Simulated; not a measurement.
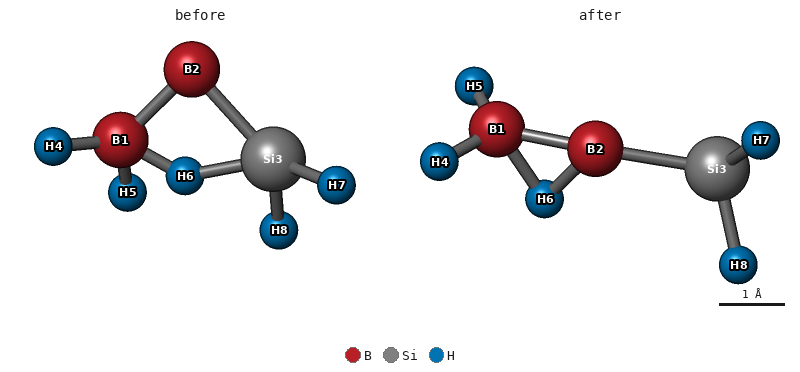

The structure of B$_{2}$SiH$_{5}$ (charge −1) before (left) and after (right) a relaxation, at one scale.

Style: ball-and-stick. Shown from a free direction.

These are results of RKS PBE-D4/def2-SVPD, not measurements. Settings: force threshold 0.03 eV/Å; at most 250 steps.

**Summarise the run.**

The atom that moves furthest after the best rigid fit is H5 (1.85 Å). By element the largest moves are H 1.85 Å, B 1.24 Å, Si 0.72 Å. Among the contacts that change: Si3–H6 1.472 → 2.819 Å, B1–Si3 2.420 → 3.480 Å, B2–H6 1.733 → 1.389 Å, B1–H6 1.150 → 1.402 Å. Bonds break, among them: Si3–H6 (1.47 → 2.82 Å). Among the angles between lasting bonds that change: B1–B2–Si3 87.3° → 164.8°, H5–B1–H6 62.7° → 106.9°, H4–B1–H6 138.0° → 105.4°. The energy falls by 4.368 eV in 13 accepted moves (14 points after the start). Largest force component: 3.5 eV/Å at the start, 0.011 eV/Å at the end. The line search rejected the trial step at point 13 of the run, counted from 0.

Timing: the run behind this (8 atoms in its input) needed 15 s of wall time on 2 threads of Intel Xeon 6975P-C. Command: `dft run in.yaml --threads 2 --pin off --events-out ev --progress --plain --max-ram 4352MiB`. The host was shared, and the program was a development build.
